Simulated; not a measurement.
## Electronic structure of AlH$_{3}$O$_{3}$···H$_{2}$···NH$_{3}$ in real space

Input

```
crystal:
  periodic: [false, false, false]
  atoms:
    - { symbol: Al, position_ang: [-0.168876, -1.356621, 0.722577] }
    - { symbol: H, position_ang: [-1.538098, 0.95415, -0.134917] }
    - { symbol: O, position_ang: [-0.656118, -2.302718, -0.629194] }
    - { symbol: O, position_ang: [-1.160585, -1.189672, 2.116399] }
    - { symbol: H, position_ang: [1.220689, 1.28059, -0.561801] }
    - { symbol: O, position_ang: [1.478395, -0.59617, 0.685558] }
    - { symbol: H, position_ang: [-0.941951, 1.209775, -0.400268] }
    - { symbol: "N", position_ang: [1.066459, 2.015551, -1.259394] }
    - { symbol: H, position_ang: [-1.538104, -2.715524, -0.594527] }
    - { symbol: H, position_ang: [-0.763822, -0.77164, 2.901788] }
    - { symbol: H, position_ang: [2.009819, -0.918335, -0.068236] }
    - { symbol: H, position_ang: [0.451289, 1.626658, -1.981434] }
    - { symbol: H, position_ang: [0.540802, 2.763956, -0.79645] }
basis:
  gaussian: { orbitals: "6-31G*" }
hamiltonian:
  xc: pbe
relax:
  f_tol: 0.03
  max_steps: 50
output:
  orbitals: {}
```

Command:

```sh
dft run input.yaml --threads 2 --pin off --max-ram 3072MiB --backend cpu --events-out ev --progress --plain --runs-dir out
```

The fields are those of the relaxed geometry.

All numbers below come from RKS PBE/6-31G*.

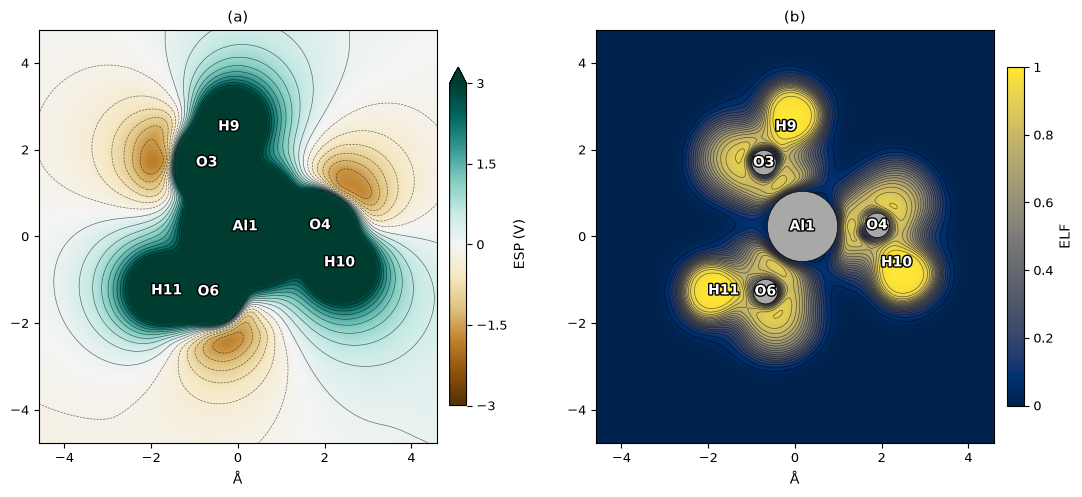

Figure 1. (a) electrostatic potential; (b) ELF on the plane of atoms Al1, O4 and H10. Grey discs cover the atomic cores in the ELF map.

Read the bonding off the picture.

Answer. The section cuts through Al, O and H sites. Al–O (1.72 Å): the ELF peaks at about 0.85 in the valence shell of O, 0.6 Å from its nucleus, and is about 0.45 at the midpoint. O–H (0.97 Å): the ELF climbs to about 1 towards the hydrogen, as it does in any bond to H; an ordinary covalent bond to hydrogen. The ELF also peaks beside O6, O4 and O3, away from the bonds: lone-pair regions. Outside the dense part of the complex the potential is most negative (−1.8 V) near O3.

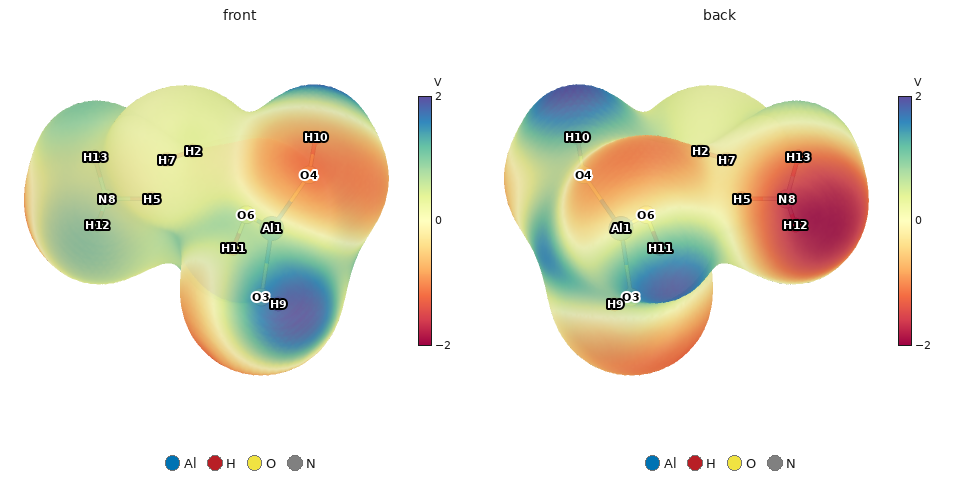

Figure 2. The electrostatic potential painted on the density surface at 0.001 e/bohr³, seen from the front and from behind; red is negative and blue positive.

Where is the surface potential most negative and most positive?

Answer. The most negative region (about −1.9 V) lies over N8, the most positive (about +1.9 V) over H9, H10 and H11. N8 is a likely acceptor of a hydrogen bond.

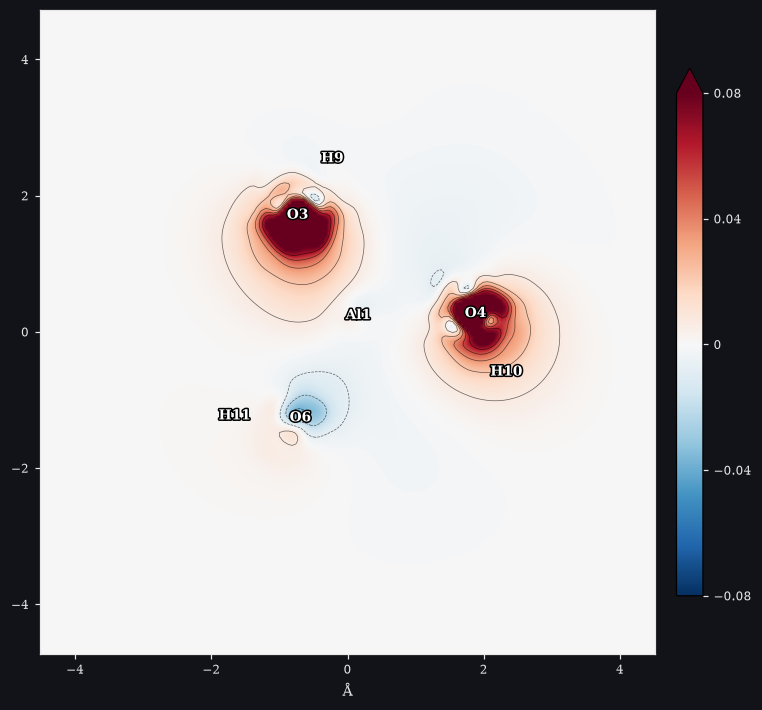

Figure 3. The HOMO−1 on the plane of atoms O3, Al1 and O6 (values in Å⁻³ᐟ²; the overall sign is arbitrary).

Where does this orbital lie, and at what energy?

Answer. Its weight (Hirshfeld) is mainly on O3 (about 45 %) and O4 (about 40 %); largely a combination of lone pairs on O3 and O4. Its energy is −7.00 eV.

Cost: the PBE/6-31G* relaxation behind this (13 atoms in its input) took 16 s (wall time) on 2 threads of Arm Neoverse V2, with a peak memory of 0.14 GiB. The host was shared with other jobs. The program was a development build.
